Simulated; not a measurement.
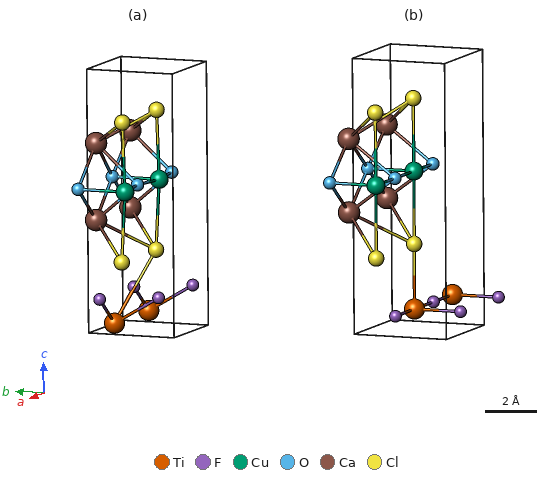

The structure of an interface cell of composition Ca2TiCuCl2O2F2 before (left) and after (right) a relaxation, at one scale.

The picture is a ball-and-stick view of the cell of the calculation, repeated 2 × 1 × 1 with one cell outlined, seen slightly off an axis.

The start is a stack structure.

Computed with an electronic-structure code, DFT, PAW plane waves, r2SCAN.

Input
```yaml
crystal:
  lattice:
    - [3.678162, 0.060737, 0.036113]
    - [-0.060737, -3.657608, -0.011769]
    - [0.10441, 0.034028, 10.512883]
  atoms:
    - { symbol: Ti, position: [0.291145, 0.578686, 0.058962], spin: 1.0 }
    - { symbol: F, position: [0.78212, 0.553282, 0.173255] }
    - { symbol: F, position: [0.298458, 0.058105, 0.165062] }
    - { symbol: Cu, position: [0.934805, 0.186368, 0.594257], spin: -1.0 }
    - { symbol: O, position: [0.952438, 0.727789, 0.595391] }
    - { symbol: O, position: [0.436875, 0.239446, 0.596724] }
    - { symbol: Ca, position: [0.465438, 0.709728, 0.747578] }
    - { symbol: Ca, position: [0.454203, 0.720338, 0.455086] }
    - { symbol: Cl, position: [0.956199, 0.221157, 0.328017] }
    - { symbol: Cl, position: [0.948333, 0.206338, 0.85797] }
kpoints:
  mp_grid: { grid: [5, 5, 2], shift: [0.5, 0.5, 0.0] }
magnetization:
  spin_polarized: true
scf:
  occupations: { method: gaussian, width: 0.0512 }
  lower_state_search: "off"
hamiltonian:
  pseudopotentials: { kind: paw }
  xc: r2scan
basis:
  ecutwfc: 500
  fft_grid_basis: typed
relax:
  max_steps: 60
  cell: { p_target: 0.0 }
output:
  forces: true
  stress: true
  eigenvalues: true
  bader: false
  populations: true
  elf: true
  write_potential: true
  volumetric_format: npy
  dos:
    e_range: [-12, 8]
    de: 0.05
    projected:
      site_lists: { Ca: [Ca], Cl: [Cl], Cu: [Cu], F: [F], O: [O], Ti: [Ti] }
  write_density: true
checkpoint:
  read: saved_state
```

Launched with:
```bash
dft run input.yaml --threads 2 --pin off --max-ram 4096MiB --backend cpu --events-out ev --progress --plain --runs-dir out
```

**Describe what moved and what it gained.**

The largest moves relative to the cell, 1.48 Å, are those of Ti1, F2 and F3. F3 goes roughly along [−3 −3 −1]. Largest moves by element: F 1.48 Å, Ti 1.47 Å, Cu 0.71 Å, Cl 0.62 Å, Ca 0.58 Å, O 0.56 Å. The volume changes by +19.2 %, with a 3.679 → 3.919 Å (+6.5 %), b 3.658 → 3.918 Å (+7.1 %), c 10.513 → 10.975 Å (+4.4 %), α 90.4° → 90.0°, β 88.9° → 90.0°, γ 91.9° → 90.0°. Near-neighbour distances that change, for instance: Ti1–Ca7 3.358 → 4.876 Å, F2–Cl9 2.157 → 3.244 Å, F3–Cl9 2.197 → 3.243 Å, Ti1–Cl9 3.322 → 2.587 Å. Bond angles that change, for instance: Ti1–F2–Ti1 113.5° → 179.9°, F2–Ti1–F2 113.5° → 179.9°, F3–Ti1–F3 117.1° → 179.9°. After 11 accepted moves (12 points after the start) the energy has fallen by 5.674 eV per cell of the calculation. Largest force component: 5.9 eV/Å at the start, 0.0034 eV/Å at the end. Pressure: 11.59 GPa at the start and 0.00 GPa at the end. At 1 point the geometry stayed and the basis and grid were re-selected for the new cell (energy shift of 13.1 meV per cell of the calculation at most each time). The program noted that the starting moments weren't kept. Cost: 29 min on 2 threads of Arm Neoverse V1, with other jobs on the host, peak memory 1 GiB.
